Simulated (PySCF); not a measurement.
**C₃H₉GeN: excited-state calculation**

System: C₃H₉GeN.
Method: TDDFT PBE0/def2-SVPD, vertical, gas phase, core orbitals frozen in the response (PySCF 2.14.0).

The geometry comes from this level: GFN2-xTB.

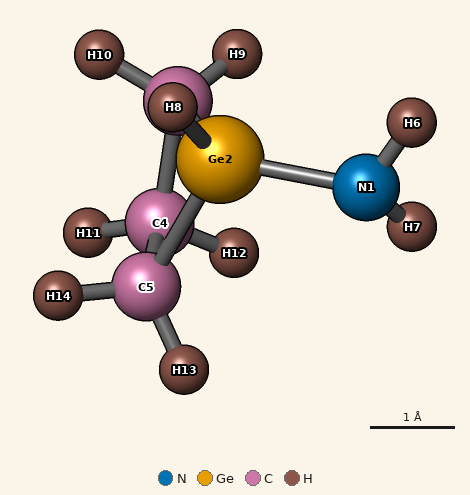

**Figure 1.** The structure as given in the input (ball-and-stick view, seen at a tilt; atoms are numbered from 1 in the order of the input). Sticks mark near contacts.

Key numbers

| quantity | value |
| --- | --- |
| outcome | converged |
| total energy | −2250.633939 hartree |
| HOMO | −6.82 eV |
| LUMO | 0.40 eV |
| dipole moment | 1.00 D |
| mean polarisability | 73.27 a.u. |
| lowest singlet excitation | 5.97 eV |
| hardware | 1 CPU thread, shared host |
| wall time | 29 s |
| peak memory | 0.74 GiB |

Remarks

Spin–orbit coupling is left out, which matters for the heavy atoms.

Input file
```
{"job": {"kind": "uv", "xc": "PBE0", "basis": "def2-SVPD", "nstates": 6, "ntriplets": 2}, "charge": 0, "multiplicity": 1}
N      2.106172    -1.012771    -0.254902
Ge     0.683573    -0.457015     0.741925
C     -0.198918     1.321592     0.381793
C     -1.195012     0.608452    -0.550432
C     -1.077267    -0.863015    -0.105802
H      3.023313    -0.716208     0.045938
H      2.031823    -0.857883    -1.250627
H      1.047909    -0.892363     2.155535
H      0.342137     2.139871    -0.089561
H     -0.697025     1.713988     1.265484
H     -2.210075     1.001031    -0.480397
H     -0.870857     0.710012    -1.586979
H     -1.143619    -1.581283    -0.919938
H     -1.842833    -1.114880     0.625797
```

The first line tells a small driver script what to run in PySCF; the rest is the geometry in Å.

Launch command:
```bash
OMP_NUM_THREADS=1 python <driver script> task.json out
```

Log
```
coarse grid: 50328 points
cycle   1  E = -2250.5553173491  dE = -2.501e-01  |g| = 6.241e-01  |ddm| = 5.057e+00
cycle   2  E = -2250.4927526815  dE =  6.256e-02  |g| = 8.266e-01  |ddm| = 2.114e+00
cycle   3  E = -2250.6333718203  dE = -1.406e-01  |g| = 4.732e-02  |ddm| = 1.187e+00
cycle   4  E = -2250.6337944276  dE = -4.226e-04  |g| = 2.590e-02  |ddm| = 1.091e-01
cycle   5  E = -2250.6339185963  dE = -1.242e-04  |g| = 6.913e-03  |ddm| = 3.405e-02
cycle   6  E = -2250.6339305281  dE = -1.193e-05  |g| = 1.918e-03  |ddm| = 1.376e-02
cycle   7  E = -2250.6339313883  dE = -8.602e-07  |g| = 2.677e-04  |ddm| = 2.602e-03
final grid: 106008 points
cycle   8  E = -2250.6339391590  dE = -8.692e-08  |g| = 2.976e-04  |ddm| = 8.224e-03
cycle   9  E = -2250.6339391510  dE =  8.006e-09  |g| = 3.638e-04  |ddm| = 9.713e-04
cycle  10  E = -2250.6339391771  dE = -2.609e-08  |g| = 2.829e-05  |ddm| = 4.443e-04
cycle  11  E = -2250.6339391772  dE = -1.810e-10  |g| = 1.135e-05  |ddm| = 5.637e-05
```

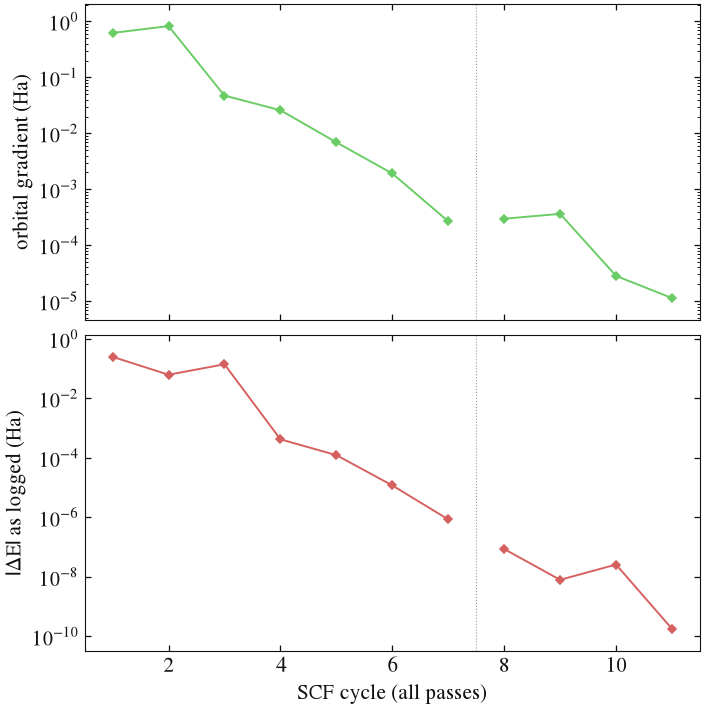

**Figure 2.** Convergence of the self-consistent field: orbital gradient and size of the energy change against the SCF cycle. The dotted line marks the change from a coarse to the final integration grid. The first 7 cycles use a coarse grid, the final grid takes over at cycle 8, and the field converges after 11 cycles in all.

```
converged SCF energy = -2250.6339391772

Static polarisability (au): isotropic 73.266, principal 65.750 68.538 85.510

Singlet excitations
state   eV       nm        f      main configurations
  1   5.9705    207.7   0.03425   H->L 0.95
  2   6.5091    190.5   0.05327   H->L+1 0.95
  3   6.7877    182.7   0.02391   H->L+2 0.82, H->L+3 0.09
  4   7.0450    176.0   0.04753   H->L+3 0.86, H->L+2 0.10
  5   7.1262    174.0   0.01390   H-1->L 0.95
  6   7.3460    168.8   0.02390   H-1->L+1 0.91

Triplet excitations (Tamm-Dancoff, eV): 5.5967 6.0041
```

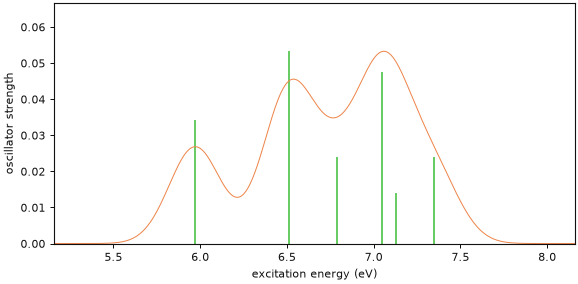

**Figure 3.** Computed excitations as sticks (degenerate states added up, dark ones marked on the axis), with a Gaussian envelope of 0.35 eV full width at half maximum, scaled to the tallest. Of the 6 states the lowest lies at 5.97 eV (f = 0.034); the strongest line is at 6.51 eV, or 190 nm (f = 0.053).

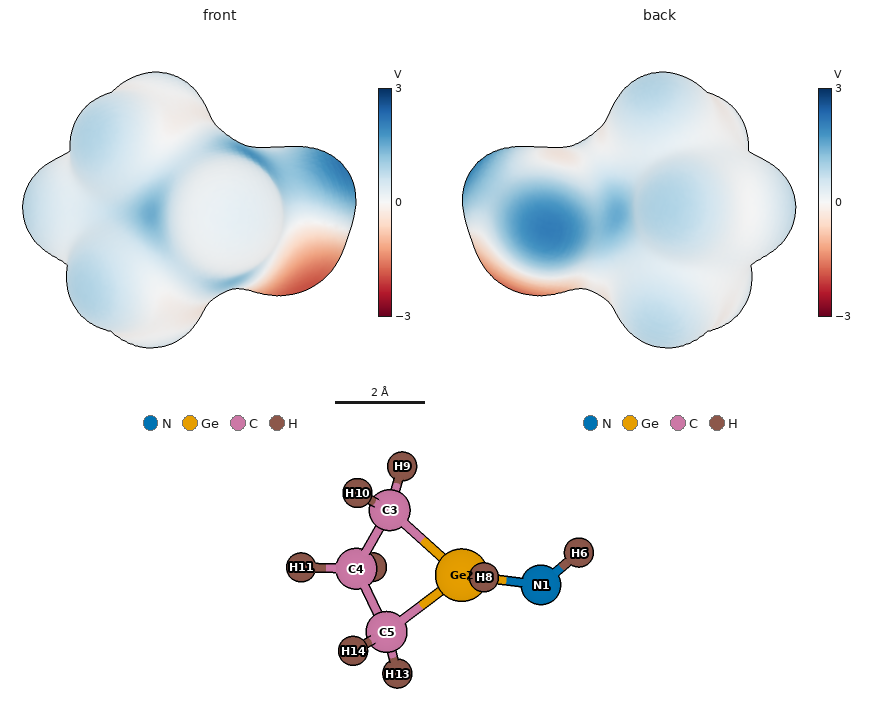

**Figure 4.** The electrostatic potential painted on the density surface at 0.004 e/bohr³, seen face on and from behind; red is negative and blue positive. The bare structure is drawn below in the same view. Its dipole moment is 1.00 D.

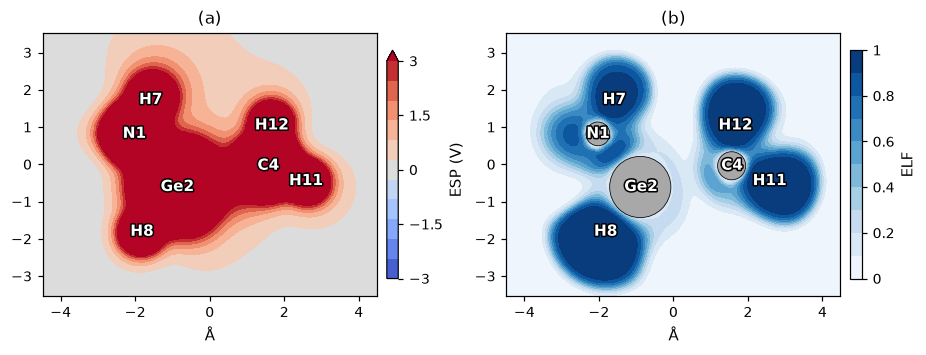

**Figure 5.** (a) molecular electrostatic potential; (b) electron localisation function on the plane of atoms Ge2, N1 and H7. Grey discs, where drawn, cover atomic cores. The section cuts through N, Ge, C and H sites. Ge–N (1.82 Å): the ELF peaks at about 0.90 in the valence shell of N, 0.6 Å from its nucleus, and is about 0.50 at the midpoint. N–H (1.01 Å): the ELF climbs to about 1 towards the hydrogen, as it does in any bond to H (a covalent bond by its length). C–H (1.09 Å): the ELF climbs to about 1 towards the hydrogen (a covalent bond by its length). Ge–H (1.52 Å): the ELF climbs to about 1 towards the hydrogen. The potential has no marked negative region in this plane.

Hardware: one thread of Arm Neoverse V1. The machine was shared with other jobs.
